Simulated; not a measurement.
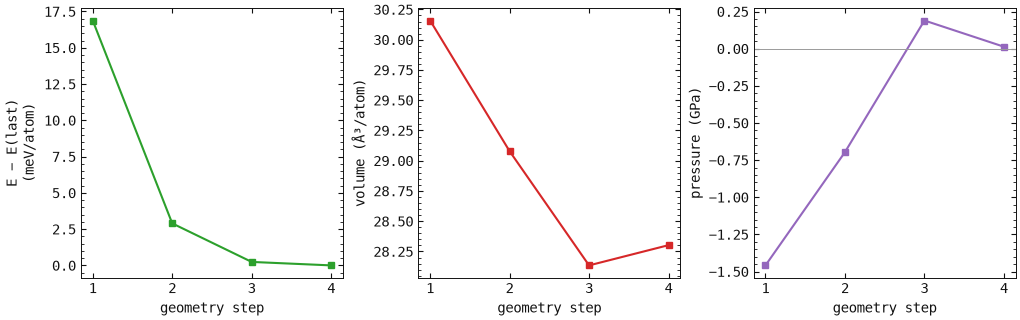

History of a geometry optimisation. The run: Tm (P6_3/mmc, 2 atoms in the cell), by DFT LDA, scalar-relativistic, plane waves, PAW; cutoff 600 eV, 14×14×8 k-mesh, Gaussian smearing of 0.05 eV, collinear spins. Atoms and cell relax. A closing SCF on a freshly chosen basis isn't drawn.

The optimisation met its thresholds at geometry 4, counting the start as the first. The energy fell by about 17 meV/atom from the first step to the last. All forces vanish by symmetry, so only the cell moves. The volume shrinks from 30.2 to 28.3 Å³ per atom (−6 %), as the pressure goes from −1.5 GPa to about 0 GPa.

The electronic state followed here needn't be the lowest one.

Run time: the LDA cell relaxation behind this (2 atoms in its input) took 2.7 min of wall time on 4 threads (processor not recorded). The program was a development build.
